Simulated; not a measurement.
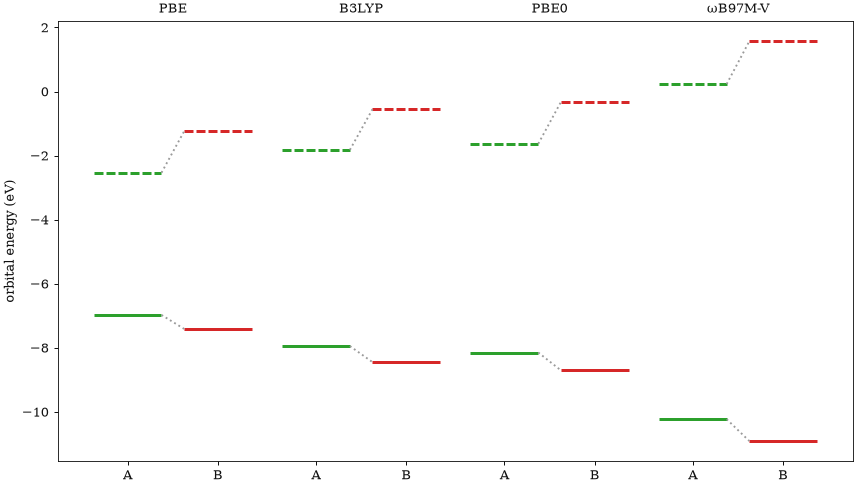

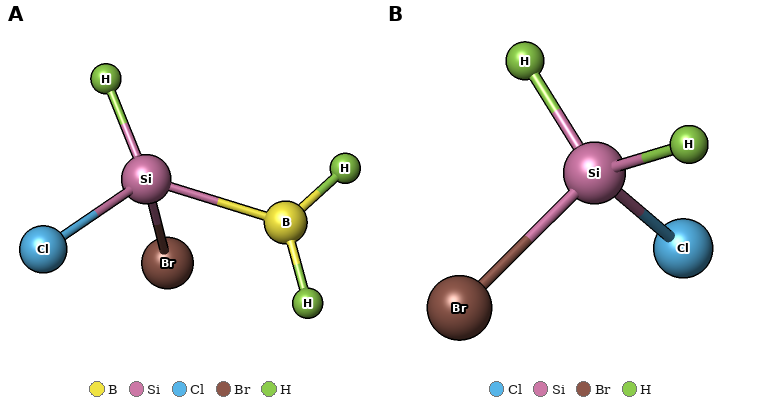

One change: A, BSiH₃BrCl (SMILES B[Si@H](Cl)Br), becomes B, SiH₂BrCl (SMILES Cl[SiH2]Br). BH₂ on Si is replaced by H. HOMO (solid) and LUMO (dashed) computed in def2-TZVPP at PBE0-D4/def2-TZVP geometries, both minima by their frequencies, gas phase. Empty levels above zero depend strongly on the basis.

Q: What does the change do to HOMO and LUMO?

A: PBE: the HOMO falls by 0.44 eV, the LUMO rises by 1.29 eV, and the separation goes from 4.44 to 6.17 eV. B3LYP: the HOMO falls by 0.50 eV, the LUMO rises by 1.27 eV, and the separation goes from 6.12 to 7.89 eV. PBE0: the HOMO falls by 0.56 eV, the LUMO rises by 1.30 eV, and the separation goes from 6.52 to 8.38 eV. ωB97M-V: the HOMO falls by 0.68 eV, the LUMO rises by 1.33 eV, and the separation goes from 10.46 to 12.48 eV.

Q: Do the functionals agree on the effect?

A: They agree on the direction for both levels; the HOMO shift lies between −0.68 and −0.44 eV and the LUMO shift between 1.27 and 1.33 eV, while the separations themselves differ by up to 6.3 eV between functionals.
